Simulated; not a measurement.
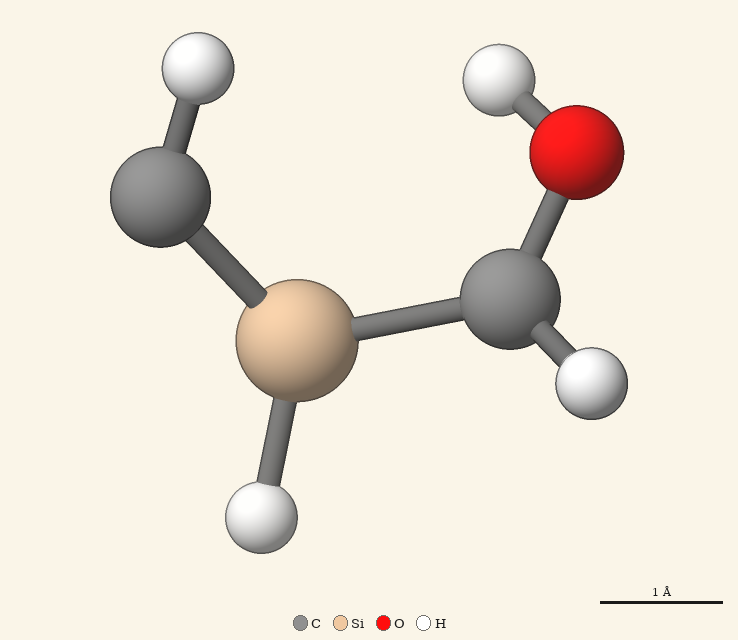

The picture shows the input geometry.

Input file:

```yaml
crystal:
  periodic: [false, false, false]
  atoms:
    - {symbol: C, position_ang: [-0.688228, 1.512251, -0.295152]}
    - {symbol: Si, position_ang: [-0.291793, 0.567218, 1.115282]}
    - {symbol: C, position_ang: [0.784777, -0.885832, 0.767925]}
    - {symbol: O, position_ang: [0.612912, -1.693536, -0.273401]}
    - {symbol: H, position_ang: [-0.760507, 1.033492, -1.298523]}
    - {symbol: H, position_ang: [-0.087620, 1.131175, 2.483912]}
    - {symbol: H, position_ang: [1.768508, -1.081714, 1.243730]}
    - {symbol: H, position_ang: [-0.255431, -1.464816, -0.689705]}
basis:
  gaussian: {orbitals: def2-TZVP}
hamiltonian: {xc: pbe0, dispersion: d4}
relax: {f_tol: 0.005, max_steps: 200}
```

Command:

```sh
dft run in.yaml --threads 2 --pin off --events-out ev --progress --plain --max-ram 4352MiB
```

Result (its end):

```
mean field -12052.16176085 eV, -442.9087754625 hartree, gradient 2.4e-5 eV, S^2 0.000000; 1 other end points of the search recorded, 0 dependent functions left out
the calculation of the forces begins
reference -12052.16178853 eV, -442.9087764797 hartree; 19, 19 occupied and 135, 135 virtual orbitals, 955 factors
Total energy: -12052.29379714 eV, -442.9136277066 hartree
Atom 0 at    -0.969295     1.398861    -0.265185 Å, force    -0.001118     0.000115    -0.001865 eV/Å
Atom 1 at    -0.042105     0.676969     1.009488 Å, force     0.000876     0.000201     0.001918 eV/Å
Atom 2 at     0.774868    -0.931504     0.826660 Å, force    -0.000024    -0.001786    -0.001965 eV/Å
Atom 3 at     0.702409    -1.625424    -0.280592 Å, force    -0.000023     0.001422     0.002066 eV/Å
Atom 4 at    -1.105534     0.918357    -1.239604 Å, force     0.000072     0.000602     0.000446 eV/Å
Atom 5 at     0.189718     1.254252     2.345313 Å, force    -0.000024    -0.000479    -0.000652 eV/Å
Atom 6 at     1.374019    -1.455779     1.572758 Å, force     0.000354     0.000008     0.000520 eV/Å
Atom 7 at     0.158539    -1.117495    -0.914769 Å, force    -0.000113    -0.000084    -0.000467 eV/Å
Dipole moment:     0.398553    -0.655182     0.084866 e Å
```

Cost: the PBE0-D4/def2-TZVP run behind this (8 atoms in its input) took 57 s of wall time on 2 threads of Arm Neoverse V2. The host was shared, so the time is rough. The program was a development build.
